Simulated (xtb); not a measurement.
## Run report: C₂H₃AlF₂, geometry relaxation (part 1 of 4)

The run: geometry relaxation of C₂H₃AlF₂. Method and program: GFN1-xTB, GBSA solvent acetone (xtb 6.7.1).

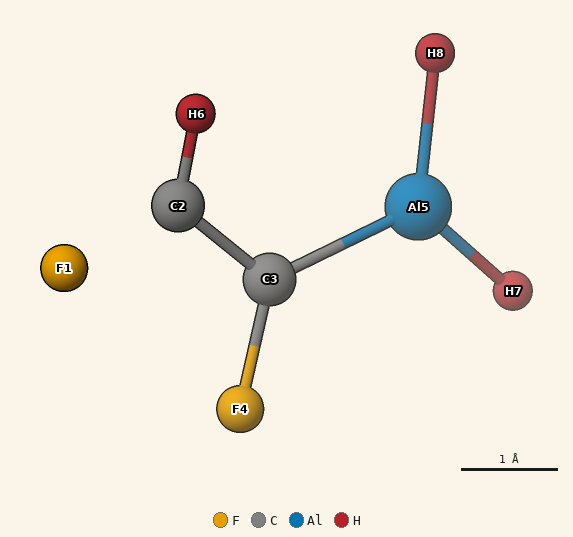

**Figure 1.** The input geometry (ball-and-stick view, seen at a tilt; atoms are numbered from 1 in the order of the input). Sticks mark near contacts.

**The input (struc.xyz)**
```
8
start
F      1.18507500     0.48651400     2.39533800
C      0.37225600     0.62369000     1.13635600
C      0.29289300    -0.42922800     0.23012600
F      0.92523600    -1.59006300     0.64609400
Al    -0.67198700    -0.29957100    -1.40554800
H      0.06367200     1.53852200     0.87991100
H     -0.82436300    -1.52460300    -2.33952000
H     -1.31375800     1.16532700    -1.70795200
```

**File detailed.inp**
```
$opt
   engine=rf
$hess
   step=0.01
$thermo
   imagthr=-50
$end
```

Hardware: 1 thread of AMD EPYC (Zen 5), 16 GiB of memory available, shared host.

Launch command:
```bash
xtb struc.xyz --ohess -I detailed.inp --gbsa acetone reference --gfn1 > struc.out
```

**Log**
```
* xtb version 6.7.1
   ID    Z sym.   atoms
    1    9 F      1, 4
    2    6 C      2, 3
    3   13 Al     5
    4    1 H      6-8

           -------------------------------------------------
          |                Calculation Setup                |
           -------------------------------------------------

          program call               : xtb struc.xyz --ohess -I detailed.inp --gbsa acetone reference --gfn1
          coordinate file            : struc.xyz
          omp threads                :                     1

########################################################################
[WARNING] Please study the warnings concerning your input carefully
-1- prog_main_parseArguments: The use of '--gfn1' is discouraged, please use '--gfn 1' next time
########################################################################

           -------------------------------------------------
          |                 G F N 1 - x T B                 |
           -------------------------------------------------

      * Hamiltonian:
        H0-scaling (s, p, d)           1.850000    2.250000    2.000000
        zeta-weighting                 0.000000
      * Dispersion:
        s8                             2.400000
        a1                             0.630000
        a2                             5.000000
        s9                             0.000000
      * Repulsion:
        kExp                           1.500000
        rExp                           1.000000
      * Coulomb:
        alpha                          2.000000
        third order                    atomic
        anisotropic                    false
      * Halogen bond correction:
        rad-scale                      1.300000
        damping                        0.440000

      * Solvation model:               GBSA
        Solvent                        acetone
        Parameter file                 internal GFN1-xTB/GBSA
        Dielectric constant                2.0700E+01
        Reference state                gsolv=reference [X=1]
        Free energy shift                  1.5600E-03 Eh       9.7891E-01 kcal/mol
        Temperature                        2.9815E+02 K
        Density                            7.9000E-01 kg/L
        Solvent mass                       5.8080E+01 g/mol
        Interaction kernel             Still
        Born radius scaling (c1)           1.5487E+00
        Born radii integrator          GBOBC
        Born offset                        1.5254E-02 a0       2.8825E-02 AA
        H-bond correction              true
        Ion screening                  false
        Surface tension                    1.0000E-05 Eh       1.5569E+01 dyn/cm
        Grid points                               230 per atom

          ...................................................
          :                      SETUP                      :
          :.................................................:
          :  # basis functions                  32          :
          :  # atomic orbitals                  31          :
          :  # shells                           17          :
          :  # electrons                        28          :
          :  # halogen bonds                     0          :
          :  max. iterations                   250          :
          :  Hamiltonian                  GFN1-xTB          :
          :  restarted?                      false          :
          :  GBSA solvation                   true          :
          :  PC potential                    false          :
          :  electronic temp.          300.0000000     K    :
          :  accuracy                    1.0000000          :
          :  -> integral cutoff          0.2500000E+02      :
          :  -> integral neglect         0.1000000E-07      :
          :  -> SCF convergence          0.1000000E-05 Eh   :
          :  -> wf. convergence          0.2000000E-04 e    :
          :  Broyden damping             0.4000000          :
          :  net charge                          0          :
          :  unpaired electrons                  0          :
          ...................................................

 iter      E             dE          RMSdq      gap      omega  full diag
   1    -17.3903417 -0.173903E+02  0.664E+00    4.40       0.0  T
   2    -17.4295708 -0.392291E-01  0.396E+00    4.28       1.0  T
   3    -17.4302104 -0.639583E-03  0.827E-01    4.27       1.0  T
   4    -17.4305048 -0.294327E-03  0.137E-01    4.28       1.0  T
   5    -17.4305421 -0.373400E-04  0.565E-02    4.28       1.0  T
   6    -17.4305606 -0.185076E-04  0.658E-03    4.28       5.4  T
   7    -17.4305608 -0.232935E-06  0.675E-04    4.28      52.4  T
   8    -17.4305608 -0.847773E-09  0.240E-04    4.28     147.3  T
   9    -17.4305608 -0.222052E-09  0.510E-05    4.28     693.1  T
  10    -17.4305608 -0.164100E-10  0.264E-06    4.28   13399.3  T

   *** convergence criteria satisfied after 10 iterations ***

         #    Occupation            Energy/Eh            Energy/eV
      -------------------------------------------------------------
         1        2.0000           -0.8635104             -23.4973
       ...           ...                  ...                  ...
         8        2.0000           -0.5610616             -15.2673
         9        2.0000           -0.5463703             -14.8675
        10        2.0000           -0.5413023             -14.7296
        11        2.0000           -0.5177978             -14.0900
        12        2.0000           -0.4693859             -12.7726
        13        2.0000           -0.4613339             -12.5535
        14        2.0000           -0.4506303             -12.2623 (HOMO)
        15                         -0.2933360              -7.9821 (LUMO)
        16                         -0.2359204              -6.4197
        17                         -0.1828138              -4.9746
        18                         -0.1413976              -3.8476
        19                         -0.1313343              -3.5738
       ...                                ...                  ...
        31                          1.0431494              28.3855
      -------------------------------------------------------------
                  HL-Gap            0.1572943 Eh            4.2802 eV
             Fermi-level           -0.3719831 Eh          -10.1222 eV

 SCC (total)                   0 d,  0 h,  0 min,  0.004 sec
 SCC setup                      ...        0 min,  0.000 sec (  4.050%)
 Dispersion                     ...        0 min,  0.000 sec (  0.539%)
 classical contributions        ...        0 min,  0.000 sec (  0.362%)
 integral evaluation            ...        0 min,  0.001 sec ( 23.482%)
 iterations                     ...        0 min,  0.001 sec ( 31.255%)
 molecular gradient             ...        0 min,  0.002 sec ( 38.705%)
 printout                       ...        0 min,  0.000 sec (  1.406%)

         :::::::::::::::::::::::::::::::::::::::::::::::::::::
         ::                     SUMMARY                     ::
         :::::::::::::::::::::::::::::::::::::::::::::::::::::
         :: total energy             -17.340763000782 Eh    ::
         :: total w/o Gsasa/hb       -17.340094078362 Eh    ::
         :: gradient norm              0.185273918087 Eh/a0 ::
         :: HOMO-LUMO gap              4.280195125314 eV    ::
         ::.................................................::
         :: SCC energy               -17.430560837568 Eh    ::
         :: -> electrostatic           0.049942784682 Eh    ::
         :: -> Gsolv                  -0.010729035059 Eh    ::
         ::    -> Gelec               -0.010060112639 Eh    ::
         ::    -> Gsasa               -0.002050719433 Eh    ::
         ::    -> Ghb                 -0.000178201564 Eh    ::
         ::    -> Gshift               0.001559998577 Eh    ::
         :: repulsion energy           0.091795139960 Eh    ::
         :: dispersion energy         -0.001997303174 Eh    ::
         :: halogen bond corr.         0.000000000000 Eh    ::
         :: add. restraining           0.000000000000 Eh    ::
         :: total charge              -0.000000000000 e     ::
         :::::::::::::::::::::::::::::::::::::::::::::::::::::

      -----------------------------------------------------------
     |                   =====================                   |
     |                        A N C O P T                        |
     |                   =====================                   |
     |               Approximate Normal Coordinate               |
     |                Rational Function Optimizer                |
      -----------------------------------------------------------
      -----------------------------------------------------------
     |                   =====================                   |
     |                        A N C O P T                        |
     |                   =====================                   |
     |               Approximate Normal Coordinate               |
     |                Rational Function Optimizer                |
      -----------------------------------------------------------

          ...................................................
          :                      SETUP                      :
          :.................................................:
          :   optimization level            normal          :
          :   max. optcycles                   200          :
          :   ANC micro-cycles                  20          :
          :   degrees of freedom                18          :
          :.................................................:
          :   RF solver                   davidson          :
          :   write xtbopt.log                true          :
          :   linear?                        false          :
          :   energy convergence         0.5000000E-05 Eh   :
          :   grad. convergence          0.1000000E-02 Eh/α :
          :   maxmium RF displ.          1.0000000          :
          :   Hlow (freq-cutoff)         0.1000000E-01      :
          :   Hmax (freq-cutoff)         5.0000000          :
          :   S6 in model hess.         20.0000000          :
          ...................................................

generating ANC from exact Hessian ...
Using Lindh-Hessian (1995)
 Shifting diagonal of input Hessian by    8.8562550498961813E-003
 Lowest  eigenvalues of input Hessian
    0.000000    0.000000    0.000000    0.000000    0.000000    0.000000
    0.010000    0.011039    0.013573    0.017025    0.018928    0.033920
    0.038936    0.065071    0.076456    0.110398    0.212117    0.222574
 Highest eigenvalues
    0.373870    0.423726    0.685619    1.275987    1.463829    1.663668

........................................................................
.............................. CYCLE    1 ..............................
........................................................................

 iter      E             dE          RMSdq      gap      omega  full diag
   1    -17.4305608 -0.174306E+02  0.998E-07    4.28       0.0  T
   2    -17.4305608 -0.177636E-13  0.469E-07    4.28   75373.7  T
   3    -17.4305608 -0.355271E-14  0.250E-07    4.28  100000.0  T
     SCC iter.                  ...        0 min,  0.000 sec
     gradient                   ...        0 min,  0.002 sec
 * total energy  :   -17.3407630 Eh     change       -0.4618528E-13 Eh
   gradient norm :     0.1852739 Eh/α   predicted     0.0000000E+00 (-100.00%)
   displ. norm   :     0.2327160 α      lambda       -0.3116369E-01
   maximum displ.:     0.1053292 α      in ANC's #10, #16, #12, ...

........................................................................
.............................. CYCLE    2 ..............................
........................................................................

 iter      E             dE          RMSdq      gap      omega  full diag
   1    -17.4540460 -0.174540E+02  0.345E-01    4.80       0.0  T
   2    -17.4546233 -0.577351E-03  0.162E-01    4.81       1.0  T
   3    -17.4547362 -0.112826E-03  0.765E-02    4.81       1.0  T
   4    -17.4547391 -0.296040E-05  0.219E-02    4.81       1.6  T
   5    -17.4547395 -0.359127E-06  0.299E-03    4.81      11.8  T
   6    -17.4547395 -0.257250E-07  0.608E-04    4.81      58.1  T
   7    -17.4547395 -0.967123E-09  0.907E-05    4.81     389.8  T
   8    -17.4547395 -0.139657E-10  0.133E-05    4.81    2652.5  T
     SCC iter.                  ...        0 min,  0.001 sec
     gradient                   ...        0 min,  0.002 sec
 * total energy  :   -17.3625826 Eh     change       -0.2181957E-01 Eh
   gradient norm :     0.0681123 Eh/α   predicted    -0.1642570E-01 ( -24.72%)
   displ. norm   :     0.2416576 α      lambda       -0.1075541E-01
   maximum displ.:     0.1163199 α      in ANC's #4, #12, #15, ...

........................................................................
.............................. CYCLE    3 ..............................
........................................................................

 iter      E             dE          RMSdq      gap      omega  full diag
   1    -17.4666023 -0.174666E+02  0.388E-01    5.05       0.0  T
   2    -17.4676223 -0.101994E-02  0.187E-01    5.05       1.0  T
   3    -17.4677666 -0.144367E-03  0.726E-02    5.06       1.0  T
   4    -17.4677709 -0.427550E-05  0.254E-02    5.06       1.4  T
   5    -17.4677711 -0.243180E-06  0.295E-03    5.06      12.0  T
   6    -17.4677712 -0.224368E-07  0.649E-04    5.06      54.5  T
   7    -17.4677712 -0.105571E-08  0.929E-05    5.06     380.4  T
   8    -17.4677712 -0.189146E-10  0.138E-05    5.06    2556.7  T
     SCC iter.                  ...        0 min,  0.001 sec
     gradient                   ...        0 min,  0.002 sec
 * total energy  :   -17.3668333 Eh     change       -0.4250707E-02 Eh
   gradient norm :     0.0264543 Eh/α   predicted    -0.5691755E-02 (  33.90%)
   displ. norm   :     0.1623970 α      lambda       -0.1461659E-02
   maximum displ.:     0.1191704 α      in ANC's #4, #3, #8, ...

........................................................................
.............................. CYCLE    4 ..............................
........................................................................

 iter      E             dE          RMSdq      gap      omega  full diag
   1    -17.4622742 -0.174623E+02  0.736E-02    4.92       0.0  T
   2    -17.4622947 -0.205575E-04  0.340E-02    4.92       1.0  T
   3    -17.4622984 -0.362126E-05  0.186E-02    4.92       1.9  T
   4    -17.4622985 -0.126224E-06  0.321E-03    4.92      11.0  T
   5    -17.4622985 -0.272898E-07  0.291E-04    4.92     121.5  T
   6    -17.4622985 -0.247720E-09  0.270E-05    4.92    1307.1  T
   7    -17.4622985 -0.299494E-11  0.339E-06    4.92   10418.5  T
     SCC iter.                  ...        0 min,  0.001 sec
     gradient                   ...        0 min,  0.002 sec
 * total energy  :   -17.3672872 Eh     change       -0.4539492E-03 Eh
   gradient norm :     0.0073822 Eh/α   predicted    -0.7501052E-03 (  65.24%)
   displ. norm   :     0.1336601 α      lambda       -0.5565030E-03
   maximum displ.:     0.0880489 α      in ANC's #4, #2, #1, ...

........................................................................
.............................. CYCLE    5 ..............................
........................................................................
```

Cost: the xtb run behind this (8 atoms in its input) took 0.22 s on one thread of AMD EPYC 9R45 (Zen 5). The machine was shared with other jobs.
